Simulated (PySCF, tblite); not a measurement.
# C₄H₁₀AsGe radical: geometry, infrared bands and EPR parameters

What infrared bands and EPR parameters should C₄H₁₀AsGe radical (`C[C]1C[CH2][Ge@H]1[AsH2]`) show?

Computed with tblite 0.8.0 and PySCF 2.14.0, with density-fitted response routines of our own, on a single molecule in the gas phase. Atoms are numbered from 0 throughout.

## Step 1: Starting geometry

16 atoms, charge 0, multiplicity 2; geometry from: force field or distance geometry start.

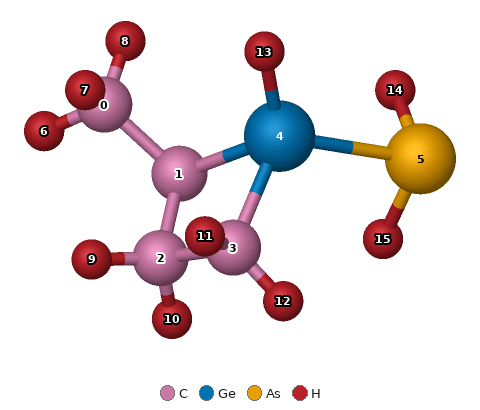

The starting geometry (carbon pink, germanium blue, arsenic amber, hydrogen red), atoms numbered.

## Step 2: Optimising the geometry with GFN2-xTB

The job: settings as JSON, then the geometry in Å.

```
{"job": {"kind": "relax", "xc": "GFN2-xTB", "basis": "xTB"}, "charge": 0, "multiplicity": 2}
C     -1.020600     1.118500     1.374700
C     -0.213500     0.794200     0.121800
C     -1.050800     0.181800    -0.989200
C     -0.431600    -1.200300    -1.002500
Ge     0.840900    -0.819400     0.417700
As     3.066800    -0.583100    -0.440300
H     -1.716500     1.966200     1.147700
H     -1.618700     0.249700     1.715800
H     -0.342800     1.428000     2.196200
H     -2.151500     0.145500    -0.756000
H     -0.870800     0.713200    -1.951300
H     -1.154700    -1.996300    -0.679000
H      0.071300    -1.439600    -1.944100
H      0.605500    -1.549200     1.753100
H      3.382300     0.588500     0.562200
H      2.597300     0.411200    -1.538000
```

The run is started by

```sh
$ OMP_NUM_THREADS=1 python probes_run.py task.json out
```

One launch serves the whole session: the jobs run in the order shown.

What it wrote:

```text
step      E/eV     max force
  0    -485.20303    2.043
  1    -485.37966    1.126
  2    -485.47838    0.609
  3    -485.52704    0.602
  4    -485.56923    0.508
  5    -485.59721    0.466
  6    -485.61983    0.359
  7    -485.63536    0.287
  8    -485.65165    0.364
  9    -485.66856    0.409
 10    -485.68618    0.499
 11    -485.70207    0.483
 12    -485.71657    0.332
 13    -485.73049    0.266
 14    -485.74460    0.344
 15    -485.75855    0.349
 16    -485.76969    0.266
 17    -485.77770    0.224
 18    -485.78526    0.215
 19    -485.79225    0.204
 20    -485.79736    0.181
 21    -485.80077    0.130
 22    -485.80354    0.148
 23    -485.80653    0.152
 24    -485.80964    0.142
 25    -485.81217    0.114
 26    -485.81405    0.114
 27    -485.81569    0.104
 28    -485.81725    0.111
 29    -485.81857    0.081
 30    -485.81964    0.082
 31    -485.82073    0.103
 32    -485.82208    0.135
 33    -485.82373    0.145
 34    -485.82555    0.141
 35    -485.82747    0.140
 36    -485.82951    0.138
 37    -485.83163    0.137
 38    -485.83371    0.114
 39    -485.83564    0.141
 40    -485.83745    0.131
 41    -485.83946    0.121
 42    -485.84173    0.141
 43    -485.84386    0.121
 44    -485.84575    0.152
 45    -485.84749    0.194
 46    -485.84967    0.189
 47    -485.85241    0.112
 48    -485.85555    0.144
 49    -485.85781    0.222
 50    -485.86160    0.276
 51    -485.86607    0.237
 52    -485.86756    0.296
 53    -485.87392    0.192
 54    -485.87664    0.115
 55    -485.88049    0.102
 56    -485.88152    0.107
 57    -485.88340    0.084
 58    -485.88436    0.066
 59    -485.88549    0.064
 60    -485.88617    0.057
 61    -485.88656    0.052
 62    -485.88682    0.048
 63    -485.88709    0.046
 64    -485.88740    0.046
 65    -485.88773    0.049
 66    -485.88806    0.045
 67    -485.88841    0.054
 68    -485.88889    0.058
 69    -485.88963    0.071
 70    -485.89061    0.081
 71    -485.89159    0.069
 72    -485.89235    0.066
 73    -485.89293    0.066
 74    -485.89355    0.064
 75    -485.89430    0.071
 76    -485.89504    0.055
 77    -485.89562    0.065
 78    -485.89611    0.058
 79    -485.89662    0.065
 80    -485.89722    0.071
 81    -485.89774    0.061
 82    -485.89816    0.055
 83    -485.89855    0.048
 84    -485.89896    0.044
 85    -485.89927    0.035
 86    -485.89946    0.033
 87    -485.89959    0.026
 88    -485.89972    0.030
 89    -485.89985    0.030
 90    -485.89999    0.031
 91    -485.90011    0.023
 92    -485.90020    0.021
 93    -485.90029    0.023
 94    -485.90041    0.033
 95    -485.90058    0.038
 96    -485.90075    0.032
 97    -485.90088    0.023
 98    -485.90096    0.022
 99    -485.90103    0.023
100    -485.90113    0.025
101    -485.90127    0.033
102    -485.90143    0.037
103    -485.90160    0.043
104    -485.90174    0.030
105    -485.90189    0.026
106    -485.90200    0.027
107    -485.90215    0.026
108    -485.90232    0.030
109    -485.90249    0.031
110    -485.90263    0.031
111    -485.90275    0.028
112    -485.90289    0.032
113    -485.90305    0.026
114    -485.90319    0.022
115    -485.90331    0.017
116    -485.90339    0.018
117    -485.90346    0.018
118    -485.90352    0.018
119    -485.90358    0.019
120    -485.90363    0.021
121    -485.90370    0.020
122    -485.90376    0.020
123    -485.90380    0.016
124    -485.90383    0.010
125    -485.90385    0.009
```

Relaxation path: (not every step is listed)

| step | energy from step 0 (eV) | largest force (eV/Å) |
| --- | --- | --- |
| 0 | 0.0000 | 2.0428 |
| 1 | -0.1766 | 1.1260 |
| 2 | -0.2754 | 0.6091 |
| 3 | -0.3240 | 0.6023 |
| 4 | -0.3662 | 0.5082 |
| 5 | -0.3942 | 0.4656 |
| 6 | -0.4168 | 0.3586 |
| 7 | -0.4323 | 0.2869 |
| 8 | -0.4486 | 0.3644 |
| 19 | -0.5892 | 0.2041 |
| 30 | -0.6166 | 0.0821 |
| 41 | -0.6364 | 0.1207 |
| 52 | -0.6645 | 0.2955 |
| 63 | -0.6841 | 0.0459 |
| 74 | -0.6905 | 0.0642 |
| 85 | -0.6962 | 0.0349 |
| 96 | -0.6977 | 0.0318 |
| 107 | -0.6991 | 0.0262 |
| 118 | -0.7005 | 0.0179 |
| 120 | -0.7006 | 0.0208 |
| 121 | -0.7007 | 0.0198 |
| 122 | -0.7007 | 0.0202 |
| 123 | -0.7008 | 0.0155 |
| 124 | -0.7008 | 0.0100 |
| 125 | -0.7008 | 0.0095 |

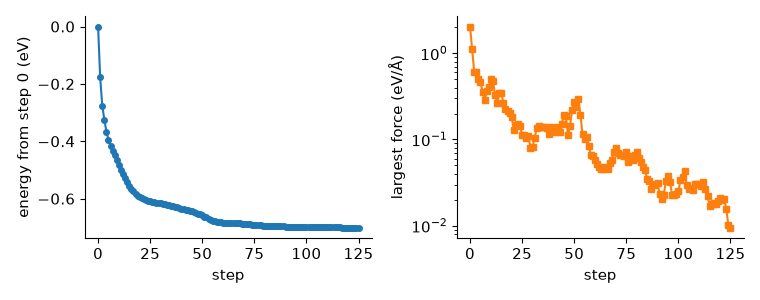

Energy and force, step by step.

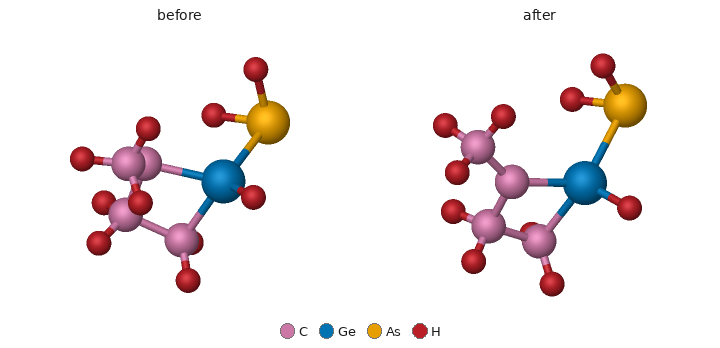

Before and after, at one scale.

Close pairs (by a distance rule), those that changed most:

```csv
bond,before (Å),after (Å),change (Å)
As5–H14,1.574,1.503,-0.071
C3–Ge4,1.945,2.015,+0.070
As5–H15,1.554,1.501,-0.053
C0–C1,1.525,1.479,-0.047
Ge4–As5,2.397,2.439,+0.042
C3–H11,1.123,1.087,-0.036
C2–H9,1.126,1.096,-0.030
C2–C3,1.515,1.541,+0.026
```

The next job starts from the end point, and lists it.

## Step 3: Harmonic vibrations with GFN2-xTB

The job: settings as JSON, then the geometry in Å.

```
{"job": {"kind": "ir", "xc": "GFN2-xTB", "basis": "xTB"}, "charge": 0, "multiplicity": 2}
C     -0.892099     1.448742     1.302230
C     -0.558439     0.239969     0.518790
C     -1.307835    -0.184190    -0.704451
C     -0.410139    -1.316605    -1.238554
Ge     0.901633    -1.013453     0.260154
As     3.209366    -0.358791    -0.180845
H     -0.882449     2.349291     0.677671
H     -1.900116     1.368779     1.720621
H     -0.188840     1.587668     2.121476
H     -2.314795    -0.539448    -0.457471
H     -1.436248     0.632591    -1.425147
H     -0.913300    -2.279994    -1.265692
H     -0.035625    -1.110755    -2.240317
H      0.895479    -2.154635     1.305001
H      3.095718     0.745615     0.832184
H      2.730091     0.594161    -1.237061
```

What it wrote:

```text
mode    cm-1     km/mol
  1      47.6      0.05
  2      56.8      0.33
  3      58.5      1.24
  4      79.4      2.41
  5     102.0      0.90
  6     175.0     11.58
  7     217.0      4.06
  8     250.0      4.79
  9     419.4     31.86
 10     487.6     43.39
 11     516.2     37.72
 12     553.2    119.80
 13     620.2     10.56
 14     644.7     17.53
 15     681.0     13.38
 16     700.9     91.38
 17     834.8     30.42
 18     932.8      2.58
 19     959.6      0.34
 20    1006.3    129.00
 21    1022.5      0.39
 22    1037.0      4.03
 23    1122.5     15.31
 24    1168.3      2.19
 25    1170.2     16.97
 26    1219.3      8.18
 27    1298.2     13.65
 28    1388.2      3.11
 29    1451.7      0.38
 30    1463.1      1.55
 31    1470.8      0.98
 32    1476.4      3.30
 33    1660.4    647.54
 34    1896.4    702.38
 35    1914.5    516.24
 36    2861.8     35.41
 37    2897.3     32.52
 38    2903.8     53.09
 39    2937.7     49.27
 40    2975.5     58.08
 41    2999.0     46.82
 42    3014.7     29.38
```

Which atoms move in the most intense modes:

```csv
cm⁻¹,km/mol,atoms
553,119.8,"H13 55 %, H15 36 %"
701,91.4,"H13 28 %, H11 18 %, H15 15 %, H12 13 %"
1006,129.0,"H15 50 %, H14 49 %"
1660,647.5,H13 98 %
1896,702.4,"H14 88 %, H15 11 %"
1914,516.2,"H15 88 %, H14 11 %"
2904,53.1,"H9 61 %, H10 31 %"
2976,58.1,H12 87 %
```

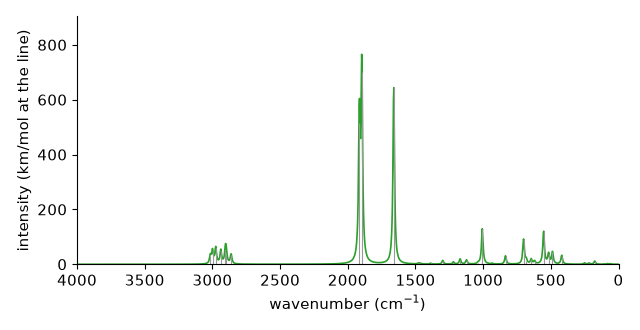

The infrared spectrum from these modes, unscaled. Lines are broadened to a width of 14 cm⁻¹ (Lorentzian).

## Step 4: g tensor and hyperfine couplings: B3LYP/def2-TZVP-core+pcH-1

Same as in step 3 but for these lines:

```diff
@@ -1,2 +1,2 @@
-{"job": {"kind": "ir", "xc": "GFN2-xTB", "basis": "xTB"}, "charge": 0, "multiplicity": 2}
+{"job": {"kind": "epr", "basis": "pcH-1"}, "charge": 0, "multiplicity": 2}
 C     -0.892099     1.448742     1.302230
```

Method: UKS B3LYP, def2-TZVP-core on As Ge, pcH-1 on C H, non-relativistic, mean-field spin-orbit, GIAO.

What it wrote:

```text
UKS, coarse grid
  cycle   1  E = -4471.24330846  |g| = 1.90e+00
  cycle   2  E = -4471.11254431  |g| = 1.15e+00
  cycle   3  E = -4471.26461685  |g| = 6.22e-01
  cycle   4  E = -4471.38407182  |g| = 1.22e-01
  cycle   5  E = -4471.39183229  |g| = 3.49e-02
  cycle   6  E = -4471.39235876  |g| = 1.13e-02
  cycle   7  E = -4471.39239474  |g| = 2.20e-03
  cycle   8  E = -4471.39239504  |g| = 1.03e-03
  cycle   9  E = -4471.39239742  |g| = 5.43e-04
UKS, final grid
  cycle   1  E = -4471.39239665  |g| = 5.59e-04
  cycle   2  E = -4471.39239645  |g| = 8.37e-04
  cycle   3  E = -4471.39239681  |g| = 5.50e-05
  cycle   4  E = -4471.39239681  |g| = 3.77e-05
  cycle   5  E = -4471.39239681  |g| = 1.32e-05
E = -4471.39239681 Eh   <S^2> = 0.7549 (exact 0.7500)
g shifts (ppm)      1          2          3
  rmc          -141       -141       -141
  gc             33          5         26
  oz_so       -5288      -1309        814
  total       -5395      -1444        700
hyperfine (MHz)  atom isotope    a_iso     a_fc   dipolar eigenvalues
    0   13C     -27.93     -27.93     -2.18     -0.12      2.30
    1   13C     105.08     105.40    -74.44    -71.54    145.98
    2   13C     -29.86     -29.87     -2.11     -0.24      2.35
    3   13C       2.82       2.84     -1.28     -0.96      2.24
    4  73Ge      19.43      19.80     -1.65     -0.94      2.59
    5  75As      -8.92      -6.69    -18.54    -17.55     36.09
    6    1H     109.54     109.54     -4.59     -3.33      7.92
    7    1H      90.15      90.15     -4.82     -4.01      8.83
    8    1H       3.38       3.39     -4.77     -3.72      8.49
    9    1H     104.98     104.98     -4.67     -4.00      8.66
   10    1H     107.46     107.46     -4.33     -3.16      7.50
   11    1H      -1.14      -1.14     -2.12     -1.97      4.09
   12    1H      -4.28      -4.28     -2.06     -1.95      4.01
   13    1H      45.64      45.66     -2.77     -2.06      4.83
   14    1H      -2.16      -2.18     -1.95     -0.65      2.60
   15    1H      -1.58      -1.60     -2.06     -0.63      2.69
```

It took 8.2 min on 1 thread of Arm Neoverse V1, shared host; peak memory 1.5 GiB.

Principal g values 1.99692, 2.00088, 2.00302; g(iso) = 2.00027, against 2.00232 for a free electron.

Mean a(iso) over the nuclei that a row names, and the largest dipolar term of the row (other rows stand at the frozen geometry):

| nuclei | isotope | a(iso) (MHz) | a(iso) (G, at g = 2.0023) | largest dipolar term (MHz) |
| --- | --- | --- | --- | --- |
| H10 | 1H | 107.5 | 38.3 | 7.5 |
| C1 | 13C | 105.1 | 37.5 | 146.0 |
| H9 | 1H | 105.0 | 37.5 | 8.7 |
| H6, H7, H8 | 1H | 67.7 | 24.2 | 8.8 |
| H13 | 1H | 45.6 | 16.3 | 4.8 |
| C2 | 13C | -29.9 | -10.7 | 2.4 |
| C0 | 13C | -27.9 | -10.0 | 2.3 |
| Ge4 | 73Ge | 19.4 | 6.9 | 2.6 |
| As5 | 75As | -8.9 | -3.2 | 36.1 |
| H12 | 1H | -4.3 | -1.5 | 4.0 |
| C3 | 13C | 2.8 | 1.0 | 2.2 |
| H14, H15 | 1H | -1.9 | -0.7 | 2.7 |
| H11 | 1H | -1.1 | -0.4 | 4.1 |

Mulliken spin populations:

C0 -0.07; C1 0.92; C2 -0.09; C3 0.01; Ge4 -0.03; As5 0.05; H6 0.05; H7 0.04; H8 0.00; H9 0.04; H10 0.05; H11 0.00; H12 0.00; H13 0.02; H14 0.00; H15 0.00

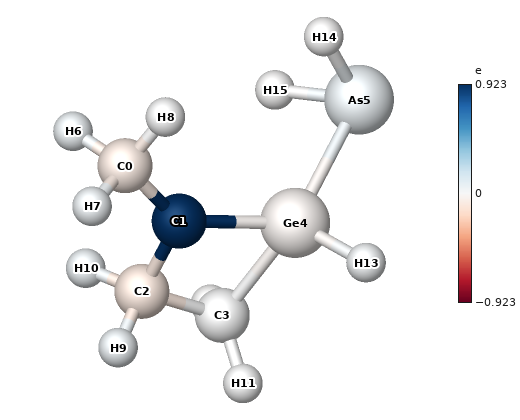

Mulliken spin populations, as colours on the atoms.

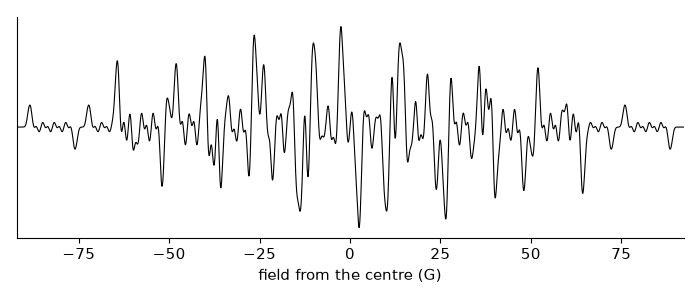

First-order isotropic spectrum (first derivative, main isotopes with spin only, couplings over 0.8 MHz, Gaussian width 0.4 G; couplings of the frozen geometry, rotation of groups not averaged beyond the rows shown).

Orbitals, density, ELF and potential are computed afterwards from the orbital file.

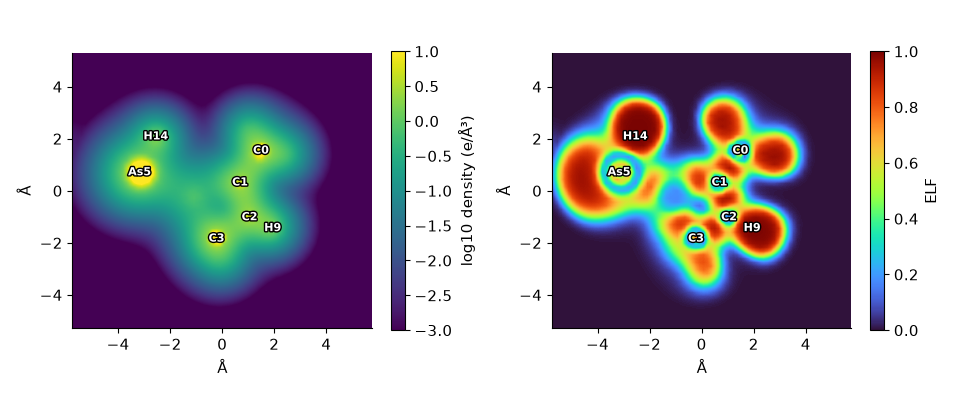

Density (left) and ELF (right) in a plane through or near 7 of the atoms.

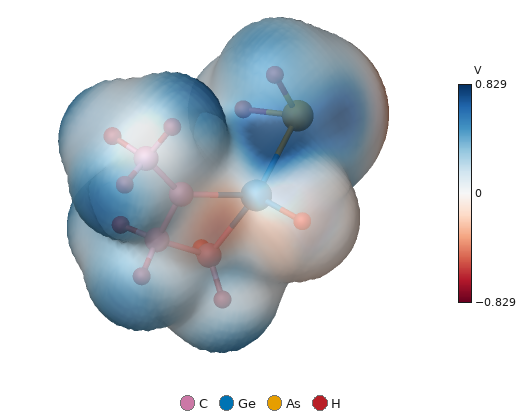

The potential that a unit positive charge feels on the 0.002 e/bohr³ surface, from -0.39 V near As5 to 0.83 V near Ge4.

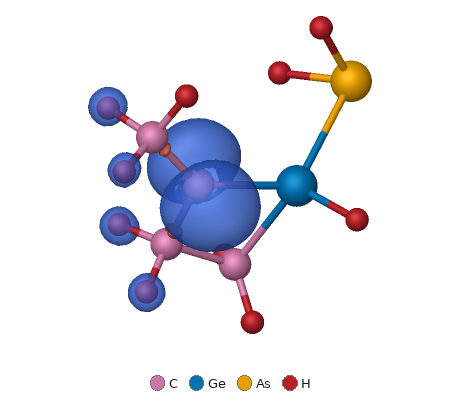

Spin density at ±0.04 e/Å³ (alpha excess blue, beta excess red).

## Step 5: Summary of results

| quantity | value |
| --- | --- |
| strongest single infrared mode (GFN2-xTB) | 1896 cm⁻¹, 702 km/mol |
| zero-point energy (GFN2-xTB) | 72.5 kcal/mol |
| g(iso) (B3LYP) | 2.00027 |
| ⟨S²⟩ | 0.755 (exact 0.75) |
| largest a(iso) (averaged by class) | 1H on H10, 107.5 MHz |
| surface potential, least and greatest | -0.39 V and 0.83 V |

In words: Over 125 steps the energy fell by 0.701 eV; of the close pairs, As5–H14 changed most, 1.574 to 1.503 Å. All 42 modes are real, so the xTB geometry is a minimum. The strongest single mode, at 1896 cm⁻¹, moves mainly H14. GFN2-xTB is a fitted tight-binding method: band positions and strengths are rough. Its intensities can rank the bands wrongly. C1 carries the largest spin population, 0.92 e. The isotropic g lies 2.0 ppt below the free-electron value. The hyperfine terms hold no scalar relativity, which the heavier nuclei need.
